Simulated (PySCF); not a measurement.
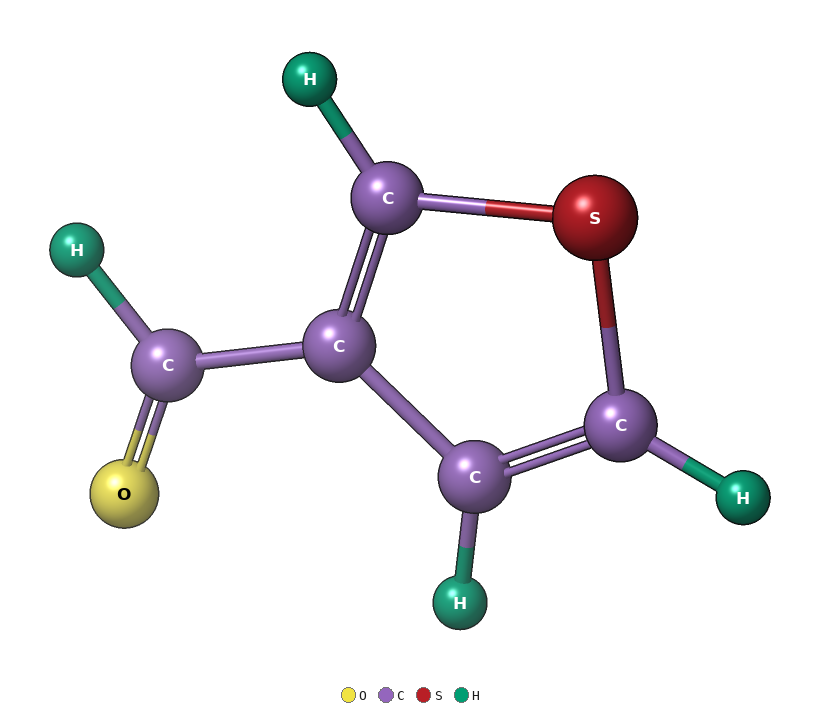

Ball-and-stick drawing of a structure. Multiple sticks mark multiple bonds (one Kekulé form).

The computed structure is the end point of a PBE0-D3(BJ)/def2-SVP optimisation. No frequency run is at hand to confirm it as a minimum.

Count the atoms of each element.

C₅H₄OS, 11 atoms: 5 carbon, 4 hydrogen, 1 oxygen and 1 sulfur.

Describe its rings.

Independent rings (smallest set): 1 of 5 members, 1 of them aromatic.

The parts below concern this one geometry. Atoms keep their numbers from picture to picture.

Geometry

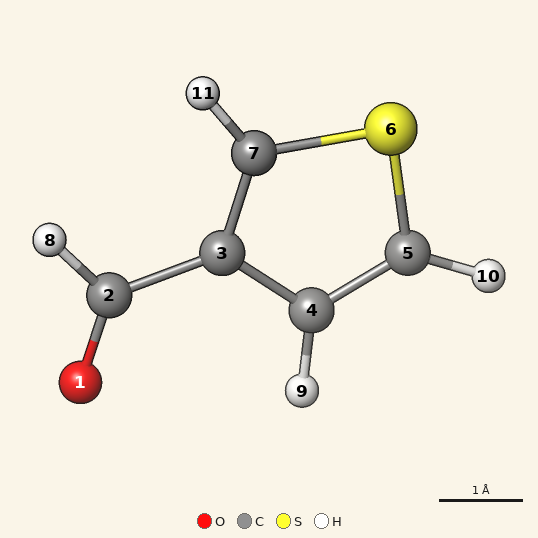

The atoms are numbered. No frequency run is at hand to confirm it as a minimum.

What are the angles O1–C2–H8, C2–C3–C4, C3–C4–C5, C3–C4–H9, C3–C7–S6, C3–C7–H11, C4–C3–C7, C4–C5–S6, C4–C5–H10, C5–C4–H9, S6–C5–H10, S6–C7–H11?

| angle | degrees |
| --- | --- |
| O1–C2–H8 | 121.2 |
| C2–C3–C4 | 124.0 |
| C3–C4–C5 | 112.2 |
| C3–C4–H9 | 122.8 |
| C3–C7–S6 | 111.6 |
| C3–C7–H11 | 127.5 |
| C4–C3–C7 | 112.4 |
| C4–C5–S6 | 111.7 |
| C4–C5–H10 | 128.4 |
| C5–C4–H9 | 125.0 |
| S6–C5–H10 | 119.9 |
| S6–C7–H11 | 120.9 |

NMR shielding

The questions are on isotropic NMR shieldings of the C atoms. No frequency run is at hand to confirm it as a minimum. Properties computed with GIAO PBE0/pcSseg-1 NMR shielding, non-relativistic, gas phase (PySCF 2.14.0).

Which C atom is the most shielded (lowest chemical shift)?

C4 (53.0 ppm).

Which C atom is the least shielded (highest chemical shift)?

C2 (−1.3 ppm).

How wide is the range of C shifts?

54.3 ppm.

List the isotropic NMR shieldings of the C atoms.

| atom | σ (ppm) |
| --- | --- |
| C2 | −1.3 |
| C3 | 36.0 |
| C4 | 53.0 |
| C5 | 50.1 |
| C7 | 40.2 |

Electronic properties

No frequency run is at hand to confirm it as a minimum. Level of theory: PBE0/pcSseg-1, gas phase (PySCF 2.14.0).

Computed properties:

- dipole moment: 2.97 D
- HOMO energy (Kohn–Sham orbital): −7.53 eV
- LUMO energy (Kohn–Sham orbital): −1.69 eV
- HOMO–LUMO gap: 5.85 eV

Ring current

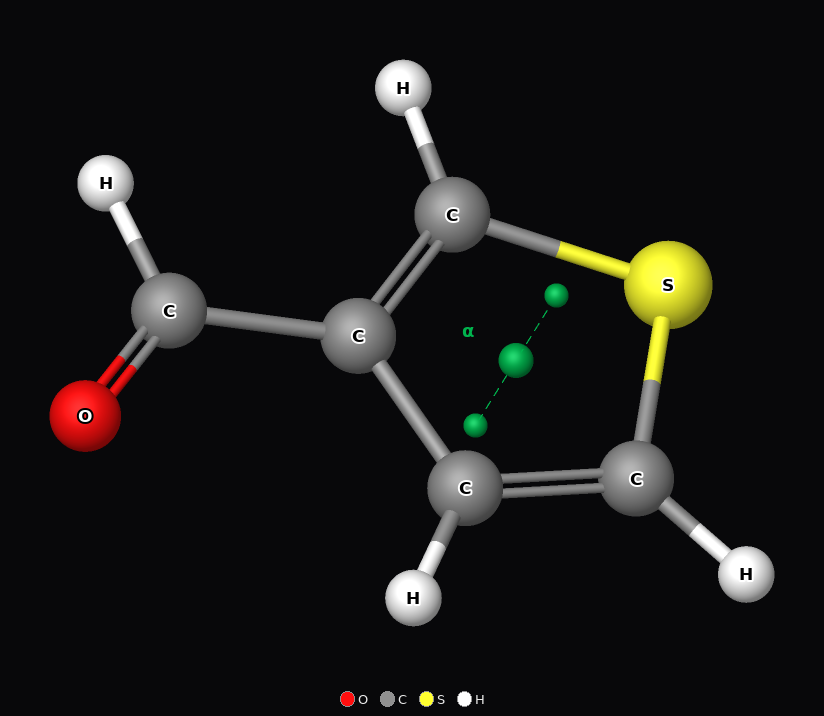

The small points mark where nucleus-independent chemical shifts (NICS) were computed: at the centre of each lettered ring and 1 Å above and below it. No frequency run is at hand to confirm it as a minimum. Properties computed with GIAO PBE0/pcSseg-1 NMR shielding, non-relativistic, gas phase (PySCF 2.14.0).

Give NICS(0), NICS(1) and the out-of-plane component NICS(1)zz for each ring (means of the two sides).

```
ring  members  NICS(0)  NICS(1)  NICS(1)zz
   α      C4S    −12.1    −11.4      −26.1
```

Values in ppm.

What do the values say about the ring currents?

Ring α: diatropic, as in an aromatic ring. NICS is one index among several.

Wall time of the runs with 11 atoms in the input: PBE0/pcSseg-1 NMR shielding, 12 s; PBE0-D3(BJ)/def2-SVP geometry optimisation, 52 s. They ran on one thread (processor not recorded). The times give a sense of scale, and aren't a controlled comparison.
